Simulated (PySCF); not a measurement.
**C4H11FO2Si: density, localisation and related maps**

Input

```
{"job": {"kind": "nmr", "xc": "PBE0", "basis": "pcSseg-1"}, "charge": 0, "multiplicity": 1}
C     -1.417391    -0.447144    -1.887705
C     -1.019375    -0.515519    -0.417286
C     -1.741148     0.554703     0.406523
O     -1.300377     0.554891     1.737466
O      0.363701    -0.365304    -0.305701
Si     1.238020     0.253344     0.914498
C      2.983671     0.000054     0.173474
F      3.931287     0.442170     1.078342
H     -2.486184    -0.607396    -1.999808
H     -1.157994     0.527529    -2.292068
H     -0.880672    -1.208256    -2.446982
H     -1.282936    -1.505550    -0.008430
H     -1.485742     1.540337     0.014591
H     -2.826377     0.408790     0.342522
H     -1.521826    -0.288184     2.148558
H      1.161610    -0.536325     2.146232
H      1.055368     1.680942     1.155451
H      3.155342     0.567587    -0.743753
H      3.221218    -1.047417    -0.023385
```

Command:

```sh
OMP_NUM_THREADS=1 python probes_run.py task.json out
```

Geometry: GFN2-xTB.

The calculation used PySCF 2.14.0, PBE0/pcSseg-1, SCF density, gas phase, non-relativistic.

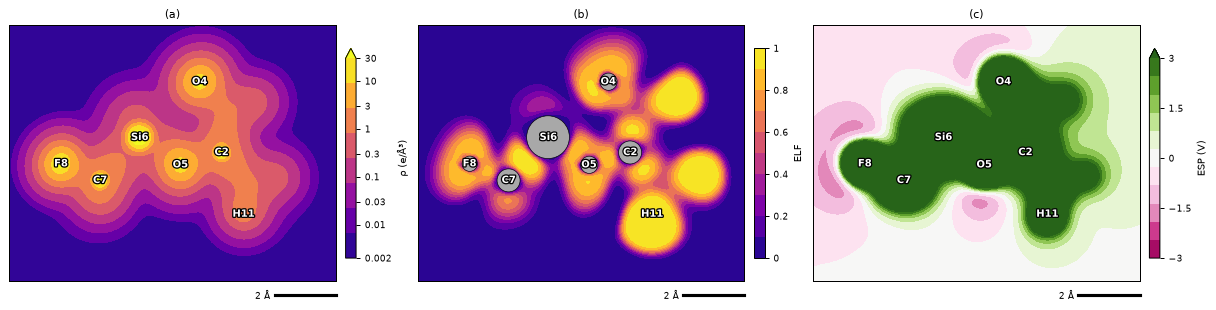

Figure 1. (a) electron density; (b) ELF; (c) molecular electrostatic potential on the plane of atoms Si6, C7 and F8. Grey discs cover the atomic cores in the ELF map.

What do the fields say about this system?

Answer. The plane passes through C, O, Si, F and H nuclei. C–F (1.38 Å): ρ is about 2 e/Å³ halfway, with its minimum of 1.6 e/Å³ about 0.5 Å from C; the ELF peaks at about 0.80 between the atoms, as expected for a polar covalent bond. C–O (1.40 Å): ρ is about 2.1 e/Å³ halfway, with its minimum of 1.8 e/Å³ about 0.5 Å from C; the ELF peaks at about 0.85 between the atoms, as expected for a shared but strongly polarised pair. Si–O (1.62 Å): ρ at the midpoint is about 1.2 e/Å³; the ELF peaks at about 0.85 between the atoms, as expected for a short, strongly polar bond. C–Si (1.91 Å): the density is about 0.96 e/Å³ at the midpoint; the ELF peaks at about 1 between the atoms; localised, covalent bonding. The ELF also peaks beside O5, F8 and O4, away from the bonds: lone-pair regions. In this plane, outside the dense part of the molecule, the potential is most negative (−1.6 V) near F8.

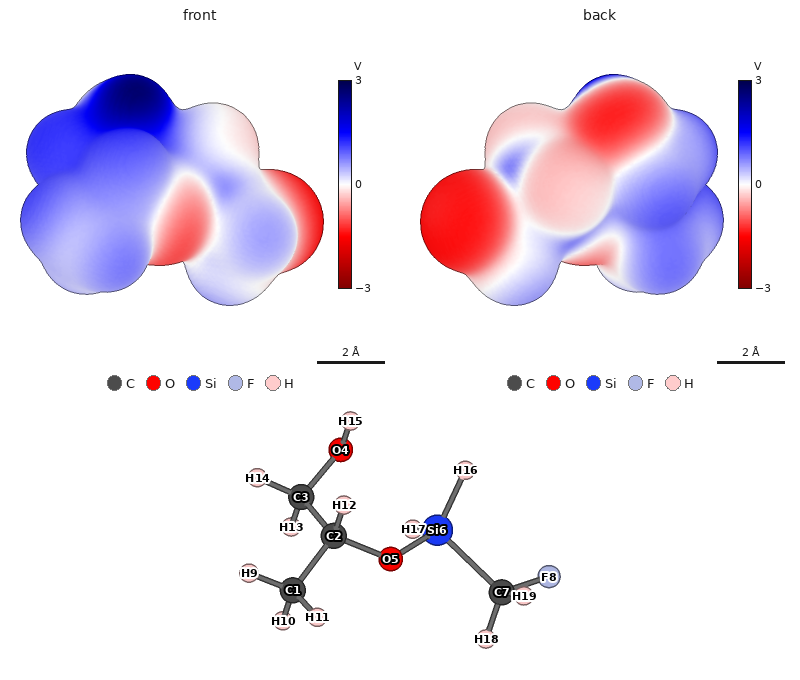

Figure 2. The molecular electrostatic potential painted on the density surface at 0.002 e/bohr³, seen from the front and from behind; the colour scale runs from red (negative) to blue (positive). The bare structure is drawn below in the same view.

Describe the electrostatic potential map.

Answer. The most negative region (about −1.4 V) lies over F8, the most positive (about +2.6 V) over H15.

How polar is the molecule by this calculation?

Answer. Its dipole moment is 4.65 D.

Time and hardware: the PBE0/pcSseg-1 NMR shielding run behind this (19 atoms in its input) took 77 s of wall time on one thread of Arm Neoverse N1, with a peak memory of 0.91 GiB. The host was shared with other jobs.
